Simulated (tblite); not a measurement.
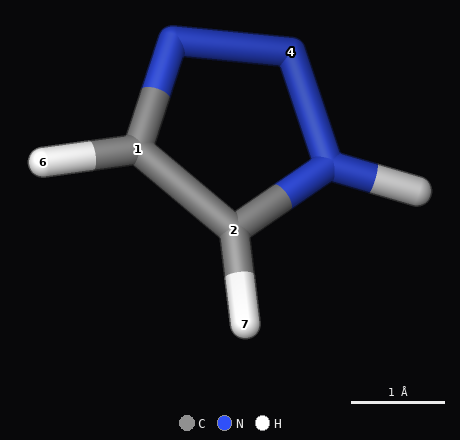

This is the input geometry for a relaxation of C2H3N3. Style: stick. Shown from a free direction.

Level of theory: GFN2-xTB geometry optimisation, gas phase (tblite 0.8.0).

```xyz
8

C    -1.0558    0.2315    0.0538
C     0.1932    0.7169   -0.2054
N     1.0065   -0.3796   -0.0136
N     0.2804   -1.4504    0.3131
N    -0.9944   -1.0945    0.3763
H    -2.0125    0.7600    0.0250
H     0.5821    1.6855   -0.4755
H     2.0095   -0.4599   -0.0983
```

Predict the outcome.

Answer. The energy falls by 10.7 kJ/mol in 12 geometry steps. The atom that moves furthest after the best rigid fit is N5 (0.038 Å). By element the largest moves are N 0.038 Å, H 0.023 Å, C 0.019 Å. Among the contacts that change: N4–N5 1.325 → 1.274 Å, C2–N3 1.379 → 1.353 Å, C1–H6 1.093 → 1.070 Å, C1–N5 1.366 → 1.348 Å. Among the angles between lasting bonds that change: C1–N5–N4 107.0° → 109.5°, C2–C1–N5 110.4° → 108.0°. Cost: 0.03 s on 1 thread of Arm Neoverse V2, with other jobs on the host.

Final geometry:

```xyz
8

C    -1.0608    0.2335    0.0524
C     0.2061    0.7053   -0.1970
N     0.9945   -0.3788   -0.0150
N     0.2565   -1.4325    0.3199
N    -0.9654   -1.0747    0.3618
H    -2.0027    0.7396    0.0291
H     0.5844    1.6664   -0.4724
H     1.9964   -0.4493   -0.1034
```
